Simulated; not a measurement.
# Metal on semiconductor: SiC/ZrN, part 5 of 6

Wanted: barrier heights, local density of states and T(E) for SiC/ZrN. The semiconductor is SiC zinc blende(111), undoped, with its far face capped by hydrogen, and the metal is ZrN rock salt(111), with SiC wurtzite(0001) between them (whole bilayers). After relaxation the nearest pair at the metal is N–Si at 1.75 Å, along the normal. The common net has a side of 3.097 Å, which strains the semiconductor by +0.0 %, the layer between by +0.2 % and the metal by -4.8 %, against typed lattice constants near PBE's. The first steps treat the bulk crystals alone.

PBE DFT, plane waves, PAW files (the session's first sound run).

So far. Step 4 (Relaxation): The largest force component on a free atom ends at 0.031 eV/Å. The work functions of the outer faces are 3.06 and 7.21 eV. Step 5 (T(E) from the semiconductor into the metal, atomic …): The semiconductor's channels close between -1.05 and +0.40 eV. In the worse lead the potential repeats within 82 meV, which the program flags as too much for a lead, so the metal lead, which has this step, is on the short side.

## 6. T(E) from the semiconductor into the metal, atomic planes in the barrier 16, gap between the electrodes 22.04 Å

Level of this step: PBE DFT, plane waves, PAW files; ballistic transmission by layer matching between semi-infinite leads.

System of this step: SiC/ZrN. The cell holds 44 atoms: 15 C, 15 Si, 7 N, 6 Zr and 1 H. Cell: a = 3.097 Å, b = 3.097 Å, c = 69.198 Å, α = 90.0°, β = 90.0°, γ = 120.0°. Regions: left electrode, 14 atoms (7 C and 7 Si); barrier, 16 atoms (8 C and 8 Si); right electrode, 13 atoms (7 N and 6 Zr). Vacuum lies along c.

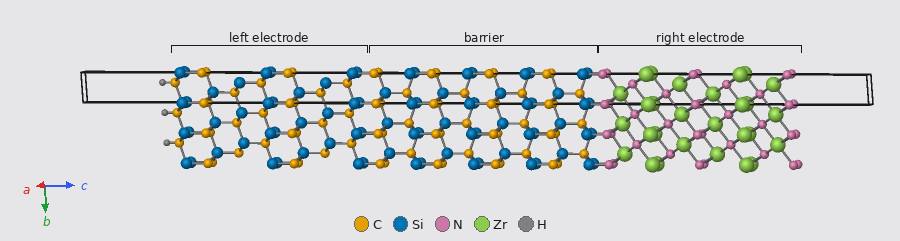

The cell of this step (carbon orange, silicon blue, nitrogen pink, zirconium green, hydrogen grey). Bonds to atoms that aren't drawn are left out. 1×3×1 cells are drawn. Some periodic images of atoms are drawn too.

A thicker layer between them.

input.yaml reads:

```yaml
crystal:
  lattice:
    - [3.097, 0.0, 0.0]
    - [-1.5485, 2.6820806755, 0.0]
    - [0.0, 0.0, 69.1976882486]
  atoms:
    - { symbol: C, position: [0.66666667, 0.33333333, 0.1170559336] }
    - { symbol: Si, position: [0.0, 0.0, 0.1261907667] }
    - { symbol: C, position: [0.0, 0.0, 0.1535986635] }
    - { symbol: Si, position: [0.33333333, 0.66666667, 0.1627334966] }
    - { symbol: C, position: [0.33333333, 0.66666667, 0.1901413934] }
    - { symbol: Si, position: [0.66666667, 0.33333333, 0.1992762265] }
    - { symbol: C, position: [0.66666667, 0.33333333, 0.2266841233] }
    - { symbol: Si, position: [0.0, 0.0, 0.2358189564] }
    - { symbol: C, position: [0.0, 0.0, 0.2632268532] }
    - { symbol: Si, position: [0.33333333, 0.66666667, 0.2723616863] }
    - { symbol: C, position: [0.33333333, 0.66666667, 0.299769583] }
    - { symbol: Si, position: [0.66666667, 0.33333333, 0.3089044162] }
    - { symbol: C, position: [0.66666667, 0.33333333, 0.3363065517] }
    - { symbol: Si, position: [0.0, 0.0, 0.3454370576] }
    - { symbol: C, position: [0.0, 0.0, 0.3728368353] }
    - { symbol: Si, position: [0.33333333, 0.66666667, 0.3820385126] }
    - { symbol: C, position: [0.33333333, 0.66666667, 0.4095109089] }
    - { symbol: Si, position: [0.0, 0.0, 0.4186963091] }
    - { symbol: C, position: [0.0, 0.0, 0.4461633566] }
    - { symbol: Si, position: [0.33333333, 0.66666667, 0.4553711402] }
    - { symbol: C, position: [0.33333333, 0.66666667, 0.4828638347] }
    - { symbol: Si, position: [0.0, 0.0, 0.4920492348] }
    - { symbol: C, position: [0.0, 0.0, 0.5195162823] }
    - { symbol: Si, position: [0.33333333, 0.66666667, 0.5287240659] }
    - { symbol: C, position: [0.33333333, 0.66666667, 0.5562167604] }
    - { symbol: Si, position: [0.0, 0.0, 0.5654021605] }
    - { symbol: C, position: [0.0, 0.0, 0.5928692081] }
    - { symbol: Si, position: [0.33333333, 0.66666667, 0.6020769916] }
    - { symbol: C, position: [0.33333333, 0.66666667, 0.6295696861] }
    - { symbol: Si, position: [0.0, 0.0, 0.6386523772] }
    - { symbol: "N", position: [0.0, 0.0, 0.663921598] }
    - { symbol: Zr, position: [0.33333333, 0.66666667, 0.6814594124] }
    - { symbol: "N", position: [0.66666667, 0.33333333, 0.6996011495] }
    - { symbol: Zr, position: [0.0, 0.0, 0.7195250897] }
    - { symbol: "N", position: [0.33333333, 0.66666667, 0.7394490299] }
    - { symbol: Zr, position: [0.66666667, 0.33333333, 0.75937297] }
    - { symbol: "N", position: [0.0, 0.0, 0.7792969102] }
    - { symbol: Zr, position: [0.33333333, 0.66666667, 0.7992208504] }
    - { symbol: "N", position: [0.66666667, 0.33333333, 0.8191447905] }
    - { symbol: Zr, position: [0.0, 0.0, 0.8390687307] }
    - { symbol: "N", position: [0.33333333, 0.66666667, 0.8589926709] }
    - { symbol: Zr, position: [0.66666667, 0.33333333, 0.8789166111] }
    - { symbol: "N", position: [0.0, 0.0, 0.8988405512] }
    - { symbol: H, position: [0.66666667, 0.33333333, 0.1011594488] }
kpoints:
  mp_grid: { grid: [12, 12, 1] }
scf:
  occupations: { method: fermi_dirac, width: 0.1 }
  max_iter: 150
hamiltonian:
  xc: pbe
efield:
  axis: 3
  dipole_correction: true
output:
  transmission:
    kmesh: [18, 18]
    e_range: [-2.5, 2.5]
    de: 0.05
    leads: [[5, 7], [36, 38]]
  dos: { projected: true, e_range: [-6, 5], de: 0.05 }
  write_potential: true
  write_density: true
  volumetric_format: npy
```

The run is started by

```bash
> dft run input.yaml --threads 4 --pin off --max-ram 16384MiB --backend cpu --events-out ev --progress --plain --runs-dir out
```

Numbers of over 12 decimals in the logs are rounded to 6 here.

What it wrote:

```text
[...]
Crystal: 44 atoms, lattice volume = 574.784 Å³
Basis set: ecut = 420 eV, 11163 PW (Γ)
Bands: 158, of which v1, the nominal top of the filled ones, is band 114 counted from 1 (113 counted from 0)
Symmetry: 6 space group operations
[...]
k-points: 19 of 144 (time reversal used)
[...]
SCF iter   1: F=—  HF=-41133.342851 eV  |F-HF|=—  |Δ(HF+E_count)|=         —  Δρ=1.47e-2  dr2=3.30e2  ethr=1.77e-3  p=-0.151 e·Å  D=-4.75e-2 V/Å  ΔV_dip=3.28 eV  dr2_dipole=5.34e2  V_vac-E_F(+/−)=7.58/4.29 eV  ⟨swp⟩=7.5  Hψ=15034  notcnv=0  defer=345
[...]
SCF iter  18: F=-41132.351620 eV  HF=-41132.351620 eV  |F-HF|=9.86e-9  |Δ(HF+E_count)|=   1.25e-7  Δρ=3.17e-6  dr2=8.76e-8  ethr=4.39e-11  p=-0.238 e·Å  D=-7.48e-2 V/Å  ΔV_dip=5.17 eV  dr2_dipole=1.26e-9  V_vac-E_F(+/−)=8.11/2.94 eV  ⟨swp⟩=22.8  Hψ=17420  notcnv=0
[...]
SCF 1 converged in 18 iterations: F = -41132.351620 eV  dr2 = 8.76e-8
[...]
transmission: 253 of 2516 steps passed
transmission: 505 of 2516 steps passed
[...]
transmission: 2516 of 2516 steps passed
[...]
SCF converged after 18 iterations
Free energy (F): -41132.351620 eV
[...]
Internal energy: -41132.180720 eV  (E = F + TS)
E sigma→0 (E₀):  -41132.266170 eV
Entropy (-TS):   -0.170900 eV (-3.884 meV/atom)
Fermi energy:    9.115549 eV
Dipole field:    D = -0.074753 V/Å  (p = -0.237451 e·Å, saw-weighted, corrected)
Work function:   Φ+ = 8.1087 eV (in doubt: plateau slope 1.2e-2 eV/Å)   Φ− = 2.9366 eV
[...]
--- Band table (eV; the first three rows and the last of 19) ---
  k-point 0: bands = [... 110 lower, 8.4905, 8.8781, 8.8781, 9.2370, 9.3973, 9.3973, 9.8990, 9.8990, ... 40 higher]
  k-point 1: bands = [... 110 lower, 8.3992, 8.8553, 8.8746, 9.1208, 9.4839, 9.5275, 9.6973, 10.0826, ... 40 higher]
  k-point 2: bands = [... 110 lower, 8.0375, 8.4329, 8.8771, 8.9311, 9.4539, 9.7613, 10.0002, 10.1616, ... 40 higher]
  k-point 18: bands = [... 110 lower, 8.2262, 8.5073, 10.1240, 10.2134, 10.2578, 10.5677, 10.7167, 10.7249, ... 40 higher]
--- Transmission ---
  basis      : 73 plane waves across, 68 finite elements along
  points     : 37, standing for a mesh of 18 x 18
[...]
channels       : 0.000000e0 a spin
[...]
slowest decay  : 0.0790 /Å at (0.5000, 0.0000)
[...]
channels       : 1.129630e0 a spin
[...]
slowest decay  : 0.0936 /Å at (0.2778, 0.2778)
  junction   : crystal 0 to crystal 1, 19.48 to 52.72 Å
    transmission   : 0.000000e0 a spin
[...]
```

The job ended after 3.4 min (4 threads of Arm Neoverse V2, shared host; peak memory 3.3 GiB; 13 min of CPU time).

This step gave:

- free energy: -41132.3516 eV
- Fermi energy: 9.116 eV
- potential step in the lower lead: 16.8 meV

One spin. Table of transmission, zone mean by energy, zero at the Fermi level:

| energy (eV) | transmission, zone mean |
| --- | --- |
| -2.400 | 0.0340 |
| -2.300 | 0.0497 |
| -2.200 | 0.0155 |
| -2.150 | 0.0292 |
| -2.000 | 0.00938 |
| -1.800 | 0.00233 |
| -1.600 | 0 |
| -1.550 | 0.0140 |
| -1.400 | 0 |
| -1.200 | 0 |
| -1.000 | 0 |
| -0.800 | 0 |
| -0.600 | 0 |
| -0.400 | 0 |
| -0.200 | 0 |
| 0.000 | 0 |
| 0.200 | 5.9e-8 |
| 0.400 | 2.8e-7 |
| 0.600 | 4.3e-7 |
| 0.800 | 6.6e-7 |
| 1.000 | 9.5e-7 |
| 1.200 | 1.9e-6 |
| 1.400 | 3.0e-6 |
| 1.600 | 6.7e-6 |
| 1.800 | 1.2e-4 |
| 2.000 | 0.00229 |
| 2.100 | 0.0250 |
| 2.200 | 0.0106 |
| 2.400 | 0.0564 |

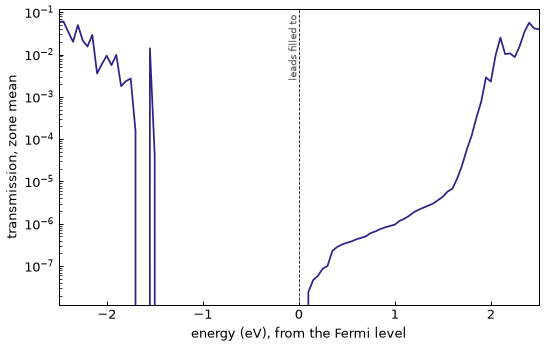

Transmission, zone mean against energy.

One spin. Open channels, zone mean against energy, zero at the Fermi level:

| energy (eV) | lower lead | upper lead |
| --- | --- | --- |
| -2.5000 | 1.28 | 0.201 |
| -2.2500 | 0.972 | 0.25 |
| -2.0000 | 0.620 | 0.417 |
| -1.7500 | 0.435 | 0.417 |
| -1.5000 | 0.194 | 0.583 |
| -1.2500 | 0 | 0.694 |
| -1.0000 | 0 | 0.772 |
| -0.7500 | 0 | 0.957 |
| -0.5000 | 0 | 1.03 |
| -0.2500 | 0 | 1.05 |
| 0.0000 | 0 | 1.13 |
| 0.2500 | 0.0278 | 1.35 |
| 0.5000 | 0.0648 | 1.44 |
| 0.7500 | 0.139 | 1.61 |
| 1.0000 | 0.176 | 1.65 |
| 1.2500 | 0.306 | 1.61 |
| 1.5000 | 0.343 | 1.78 |
| 1.7500 | 0.472 | 1.65 |
| 2.0000 | 0.528 | 1.75 |
| 2.2500 | 0.602 | 1.96 |
| 2.5000 | 0.75 | 1.85 |

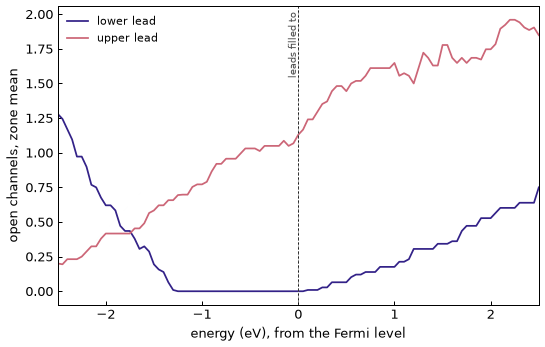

Open channels, zone mean against energy.

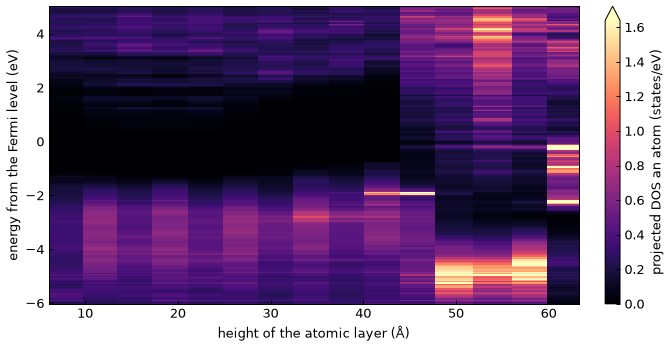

Projected DOS an atom over height of the atomic layer and energy from the Fermi level. Layers: H C Si C Si C Si C Si C Si C Si C Si C Si C Si C Si C Si C Si C Si C Si C Si N Zr N Zr N Zr N Zr N Zr N Zr N; projections on atoms miss part of the total, and the computed bands can run out at the top of the range; a column is the mean of 3 neighbouring layers, the last of those left over.

The semiconductor's channels close between -1.30 and +0.10 eV. In the worse lead the potential repeats within 82 meV, which the program flags as too much for a lead, so the metal lead, which has this step, is on the short side. At one or more of this run's solves the program warned of density in the dipole ramp over its bound, where dipole, forces and levels can be off.

## 7. The first cell with another functional

This step: PBEsol DFT, plane waves, PAW files; ballistic transmission by layer matching between semi-infinite leads.

System of this step: SiC/ZrN. The cell holds 36 atoms: 11 C, 11 Si, 7 N, 6 Zr and 1 H. Its edges and angles: a = 3.097 Å, b = 3.097 Å, c = 59.046 Å, α = 90.0°, β = 90.0°, γ = 120.0°. Regions: left electrode, 14 atoms (7 C and 7 Si); barrier, 8 atoms (4 C and 4 Si); right electrode, 13 atoms (7 N and 6 Zr). Vacuum lies along c.

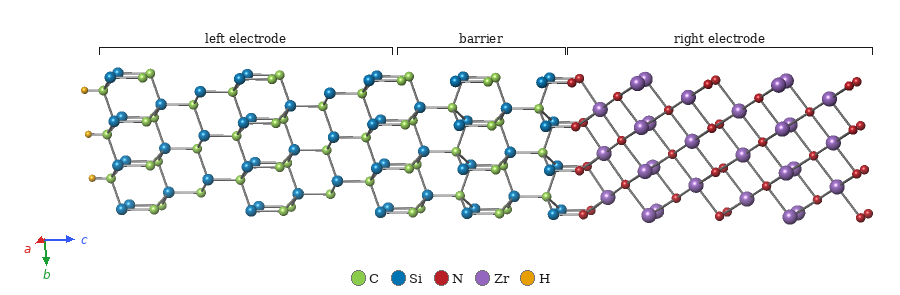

The cell of this step (carbon green, silicon blue, nitrogen red, zirconium purple, hydrogen orange). Bonds to atoms that aren't drawn are left out. 1×3×1 cells are drawn. Some periodic images of atoms are drawn too.

The first cell is run again with another functional of like gap, which tests the alignment more than the gap.

input.yaml reads:

```yaml
crystal:
  lattice:
    - [3.097, 0.0, 0.0]
    - [-1.5485, 2.6820806755, 0.0]
    - [0.0, 0.0, 59.0459824731]
  atoms:
    - { symbol: C, position: [0.66666667, 0.33333333, 0.1371812215] }
    - { symbol: Si, position: [0.0, 0.0, 0.1478865957] }
    - { symbol: C, position: [0.0, 0.0, 0.1800066996] }
    - { symbol: Si, position: [0.33333333, 0.66666667, 0.1907120738] }
    - { symbol: C, position: [0.33333333, 0.66666667, 0.2228321777] }
    - { symbol: Si, position: [0.66666667, 0.33333333, 0.2335375519] }
    - { symbol: C, position: [0.66666667, 0.33333333, 0.2656576559] }
    - { symbol: Si, position: [0.0, 0.0, 0.27636303] }
    - { symbol: C, position: [0.0, 0.0, 0.308483134] }
    - { symbol: Si, position: [0.33333333, 0.66666667, 0.3191885082] }
    - { symbol: C, position: [0.33333333, 0.66666667, 0.3513086121] }
    - { symbol: Si, position: [0.66666667, 0.33333333, 0.3620139863] }
    - { symbol: C, position: [0.66666667, 0.33333333, 0.3941273385] }
    - { symbol: Si, position: [0.0, 0.0, 0.4048276414] }
    - { symbol: C, position: [0.0, 0.0, 0.4369382305] }
    - { symbol: Si, position: [0.33333333, 0.66666667, 0.4477219412] }
    - { symbol: C, position: [0.33333333, 0.66666667, 0.4799176341] }
    - { symbol: Si, position: [0.0, 0.0, 0.4906822692] }
    - { symbol: C, position: [0.0, 0.0, 0.5228716936] }
    - { symbol: Si, position: [0.33333333, 0.66666667, 0.5336625605] }
    - { symbol: C, position: [0.33333333, 0.66666667, 0.5658820414] }
    - { symbol: Si, position: [0.0, 0.0, 0.5765263087] }
    - { symbol: "N", position: [0.0, 0.0, 0.6061400367] }
    - { symbol: Zr, position: [0.33333333, 0.66666667, 0.6266931067] }
    - { symbol: "N", position: [0.66666667, 0.33333333, 0.6479539312] }
    - { symbol: Zr, position: [0.0, 0.0, 0.6713033708] }
    - { symbol: "N", position: [0.33333333, 0.66666667, 0.6946528104] }
    - { symbol: Zr, position: [0.66666667, 0.33333333, 0.71800225] }
    - { symbol: "N", position: [0.0, 0.0, 0.7413516896] }
    - { symbol: Zr, position: [0.33333333, 0.66666667, 0.7647011292] }
    - { symbol: "N", position: [0.66666667, 0.33333333, 0.7880505688] }
    - { symbol: Zr, position: [0.0, 0.0, 0.8114000083] }
    - { symbol: "N", position: [0.33333333, 0.66666667, 0.8347494479] }
    - { symbol: Zr, position: [0.66666667, 0.33333333, 0.8580988875] }
    - { symbol: "N", position: [0.0, 0.0, 0.8814483271] }
    - { symbol: H, position: [0.66666667, 0.33333333, 0.1185516729] }
kpoints:
  mp_grid: { grid: [12, 12, 1] }
scf:
  occupations: { method: fermi_dirac, width: 0.1 }
  max_iter: 150
hamiltonian:
  xc: pbesol
efield:
  axis: 3
  dipole_correction: true
output:
  transmission:
    kmesh: [18, 18]
    e_range: [-2.5, 2.5]
    de: 0.05
    leads: [[5, 7], [28, 30]]
  dos: { projected: true, e_range: [-6, 5], de: 0.05 }
  write_potential: true
  write_density: true
  volumetric_format: npy
```

What it wrote:

```text
[...]
Crystal: 36 atoms, lattice volume = 490.460 Å³
Basis set: ecut = 420 eV, 9533 PW (Γ)
Bands: 134, of which v1, the nominal top of the filled ones, is band 98 counted from 1 (97 counted from 0)
Symmetry: 6 space group operations
[...]
k-points: 19 of 144 (time reversal used)
[...]
SCF iter   1: F=—  HF=-37013.786197 eV  |F-HF|=—  |Δ(HF+E_count)|=         —  Δρ=1.47e-2  dr2=1.24e2  ethr=1.77e-3  p=-0.169 e·Å  D=-6.25e-2 V/Å  ΔV_dip=3.69 eV  dr2_dipole=1.61e2  V_vac-E_F(+/−)=7.87/4.17 eV  ⟨swp⟩=7.6  Hψ=12787  notcnv=0  defer=229
[...]
SCF iter  18: F=-37013.116575 eV  HF=-37013.116575 eV  |F-HF|=1.43e-8  |Δ(HF+E_count)|=   1.69e-8  Δρ=2.36e-6  dr2=4.26e-8  ethr=5.10e-11  p=-0.225 e·Å  D=-8.31e-2 V/Å  ΔV_dip=4.91 eV  dr2_dipole=2.96e-9  V_vac-E_F(+/−)=8.15/3.24 eV  ⟨swp⟩=17.8  Hψ=13592  notcnv=0
[...]
SCF 1 converged in 18 iterations: F = -37013.116575 eV  dr2 = 4.26e-8
[...]
transmission: 183 of 1813 steps passed
transmission: 364 of 1813 steps passed
[...]
transmission: 1813 of 1813 steps passed
[...]
SCF converged after 18 iterations
Free energy (F): -37013.116575 eV
[...]
Internal energy: -37012.947110 eV  (E = F + TS)
E sigma→0 (E₀):  -37013.031842 eV
Entropy (-TS):   -0.169464 eV (-4.707 meV/atom)
Fermi energy:    8.654832 eV
Dipole field:    D = -0.083133 V/Å  (p = -0.225329 e·Å, saw-weighted, corrected)
Work function:   Φ+ = 8.1510 eV   Φ− = 3.2423 eV
[...]
--- Band table (eV; the first three rows and the last of 19) ---
  k-point 0: bands = [... 94 lower, 8.0264, 8.4211, 8.4211, 8.7743, 8.9363, 8.9363, 9.4389, 9.4389, ... 32 higher]
  k-point 1: bands = [... 94 lower, 7.9325, 8.3941, 8.4170, 8.6613, 9.0226, 9.0662, 9.2389, 9.6253, ... 32 higher]
  k-point 2: bands = [... 94 lower, 7.5985, 7.9619, 8.4191, 8.4669, 8.9950, 9.2976, 9.5410, 9.7091, ... 32 higher]
  k-point 18: bands = [... 94 lower, 7.7657, 8.0258, 9.6721, 9.7607, 9.8042, 10.1163, 10.2726, 10.6938, ... 32 higher]
--- Transmission ---
  basis      : 73 plane waves across, 49 finite elements along
  points     : 37, standing for a mesh of 18 x 18
[...]
channels       : 0.000000e0 a spin
[...]
slowest decay  : 0.1460 /Å at (0.5000, 0.0000)
[...]
channels       : 1.129630e0 a spin
[...]
slowest decay  : 0.0937 /Å at (0.2778, 0.2778)
  junction   : crystal 0 to crystal 1, 19.48 to 42.57 Å
    transmission   : 0.000000e0 a spin
[...]
```

The job ended after 2.5 min (4 threads; peak memory 2.5 GiB).

Numbers from this step:

```yaml
free_energy: -37013.1166 eV
fermi_energy: 8.655 eV
potential_step_in_the_lower_lead: 3.2 meV
potential_step_in_the_upper_lead: 82.4 meV
```

One spin. Table of transmission, zone mean by energy, zero at the Fermi level:

| energy (eV) | transmission, zone mean |
| --- | --- |
| -2.500 | 0.108 |
| -2.250 | 0.126 |
| -2.000 | 0.0741 |
| -1.500 | 0.0342 |
| -1.000 | 0.00301 |
| -0.500 | 0 |
| 0.000 | 0 |
| 0.500 | 1.3e-4 |
| 1.000 | 0.00105 |
| 1.500 | 0.00261 |
| 2.000 | 0.00631 |
| 2.500 | 0.0471 |

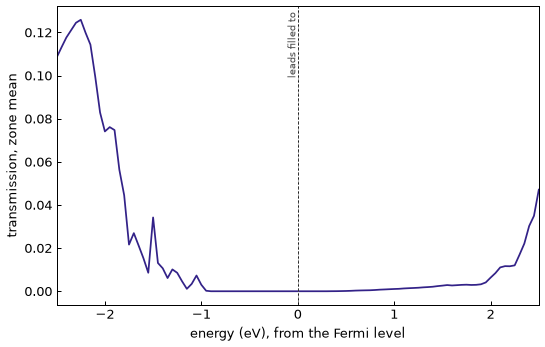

Transmission, zone mean against energy.

One spin. Table of open channels, zone mean by energy, zero at the Fermi level:

| energy (eV) | lower lead | upper lead |
| --- | --- | --- |
| -2.5000 | 1.52 | 0.201 |
| -2.2500 | 1.35 | 0.25 |
| -2.0000 | 1.10 | 0.417 |
| -1.7500 | 0.75 | 0.454 |
| -1.5000 | 0.472 | 0.583 |
| -1.2500 | 0.287 | 0.694 |
| -1.0000 | 0.0648 | 0.772 |
| -0.7500 | 0 | 0.957 |
| -0.5000 | 0 | 1.03 |
| -0.2500 | 0 | 1.05 |
| 0.0000 | 0 | 1.13 |
| 0.2500 | 0 | 1.35 |
| 0.5000 | 0.0278 | 1.44 |
| 0.7500 | 0.0648 | 1.61 |
| 1.0000 | 0.139 | 1.67 |
| 1.2500 | 0.213 | 1.61 |
| 1.5000 | 0.306 | 1.74 |
| 1.7500 | 0.343 | 1.72 |
| 2.0000 | 0.472 | 1.78 |
| 2.2500 | 0.528 | 1.94 |
| 2.5000 | 0.602 | 1.87 |

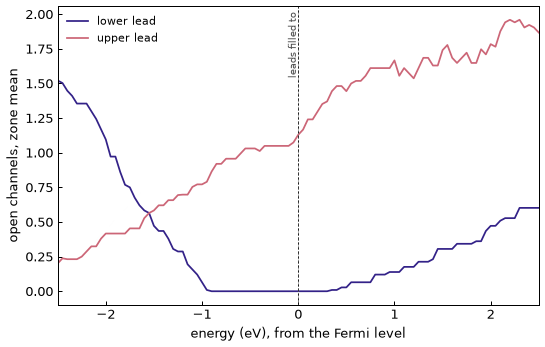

Open channels, zone mean, plotted against energy.

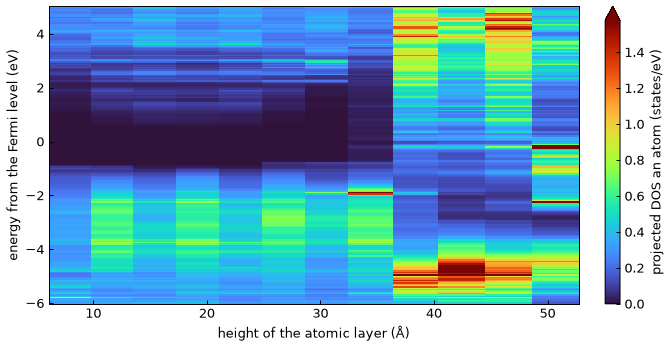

Projected DOS an atom over height of the atomic layer and energy from the Fermi level. Layers: H C Si C Si C Si C Si C Si C Si C Si C Si C Si C Si C Si N Zr N Zr N Zr N Zr N Zr N Zr N; projections on atoms miss part of the total, and the computed bands can run out at the top of the range; a column is the mean of 3 neighbouring layers, the last of those left over.

The semiconductor's channels close between -0.95 and +0.35 eV. In the worse lead the potential repeats within 82 meV, which the program flags as too much for a lead, so the metal lead, which has this step, is on the short side. At one or more of this run's solves the program warned of density in the dipole ramp over its bound, where dipole, forces and levels can be off.

[end of part 5 of 6]

[Logs are printed without paths, hosts, clocks, repeated set-up lines and the standing remarks that a program may print on its own settings, such as how far it seeks lower states.]

[Hosts, paths, dates, database ids (printed as entryN), source tags and the programs' standing remarks are cut or masked in the printed files.]
